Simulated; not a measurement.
Input file:

```
basis:
  gaussian: {orbitals: def2-TZVPD}
crystal:
  periodic: [false, false, false]
  atoms:
    - {symbol: C, position_ang: [-0.926914, 0.873227, -0.791378]}
    - {symbol: F, position_ang: [-0.552763, 1.889588, -1.538263]}
    - {symbol: F, position_ang: [0.161016, -1.350295, 1.020707]}
    - {symbol: Ge, position_ang: [1.080992, -0.141209, 0.177736]}
    - {symbol: H, position_ang: [-1.403795, 1.145367, 0.173527]}
    - {symbol: H, position_ang: [-1.261896, -0.026078, -1.349539]}
total_charge: 1
magnetization: {spin_polarized: true, initial_magnetization: 1}
hamiltonian: {xc: {name: PBE0}}
output: {forces: true, orbitals: {seedname: orbitals}}
```

Command:

```sh
dft run input.yaml --threads 1 --pin off --max-ram 2610MiB --events-out events.jsonl --progress --plain --runs-dir runs
```

Geometry: BLYP-D3(BJ)/def2-SVP.

Method: isolated molecule in a Gaussian basis; Kohn-Sham density functional theory, functional PBE0.

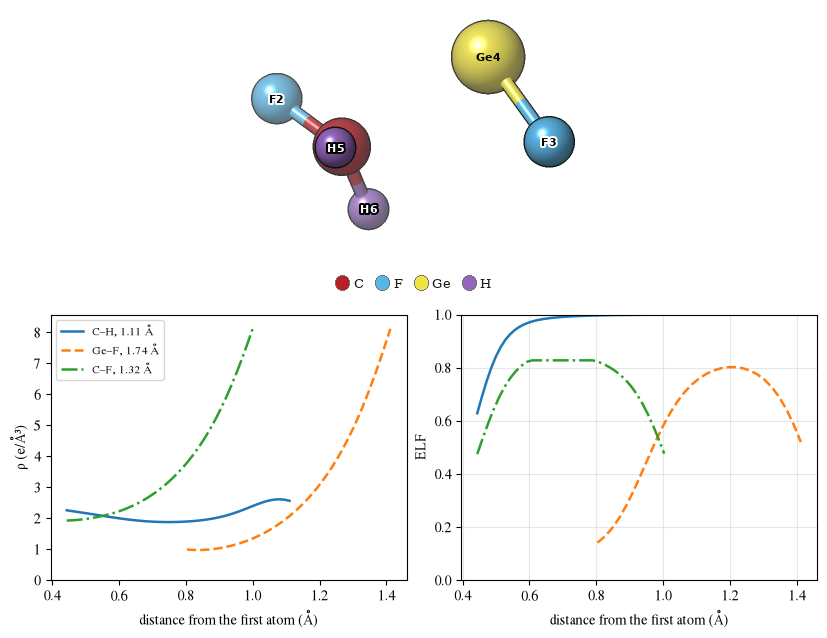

CH₂F₂Ge (charge +1, doublet). Electron density and electron localisation function along straight lines between neighbouring atoms. The curves leave out the atomic cores. The structure is drawn too.

What can be read from the curves?

Answer. C–H (1.11 Å): ρ is about 2.1 e/Å³ halfway; the ELF climbs to about 1 towards the hydrogen, as it does in any bond to H: an ordinary covalent bond to hydrogen.
Ge–F (1.74 Å): ρ is about 0.99 e/Å³ halfway; the ELF peaks at about 0.80 in the valence shell of F, 0.5 Å from its nucleus, and is about 0.25 at the midpoint.
C–F (1.32 Å): the density is about 2.5 e/Å³ at the midpoint; the ELF peaks at about 0.85 between the atoms; a shared but strongly polarised pair.

The run behind this (6 atoms in its input) took 29 s (wall time) on one thread of Arm Neoverse N1. The host was shared, and the program was a development build.
